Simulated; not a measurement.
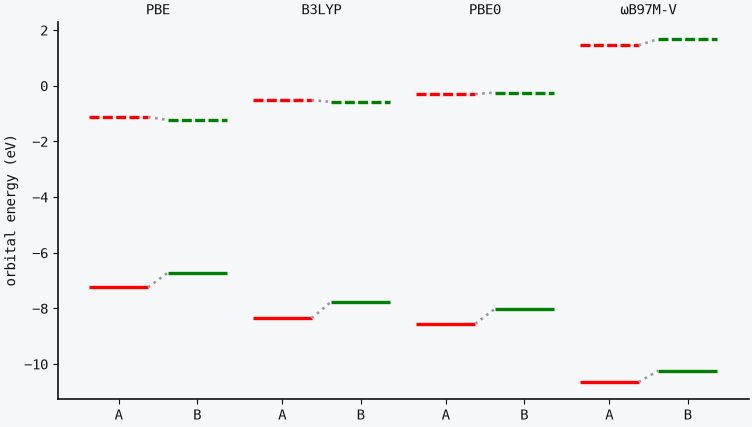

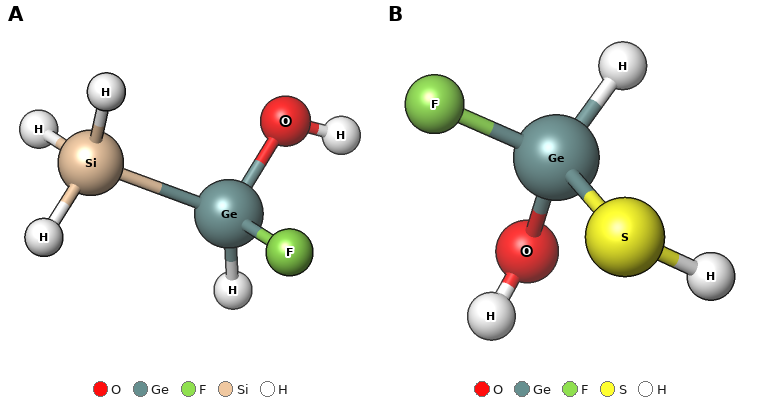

One change: A, GeSiH₅OF (SMILES [OH][Ge@@H]([F])[SiH3]), becomes B, GeH₃SOF (SMILES [OH][Ge@@H]([F])[SH]). SiH₃ on Ge is replaced by SH. HOMO (solid) and LUMO (dashed) computed in def2-TZVPP at PBE0-D4/def2-TZVP geometries, both minima by their frequencies, gas phase. Empty levels above zero depend strongly on the basis.

What does the change do to HOMO and LUMO?

PBE: the HOMO rises by 0.53 eV, the LUMO falls by 0.10 eV, and the separation goes from 6.12 to 5.49 eV. B3LYP: the HOMO rises by 0.59 eV, the LUMO falls by 0.06 eV, and the separation goes from 7.84 to 7.18 eV. PBE0: the HOMO rises by 0.54 eV, the LUMO rises by 0.05 eV, and the separation goes from 8.26 to 7.77 eV. ωB97M-V: the HOMO rises by 0.41 eV, the LUMO rises by 0.23 eV, and the separation goes from 12.10 to 11.92 eV.

Do the functionals agree on the effect?

Not on every direction; the HOMO shift lies between 0.41 and 0.59 eV and the LUMO shift between −0.10 and 0.23 eV, while the separations themselves differ by up to 6.4 eV between functionals.
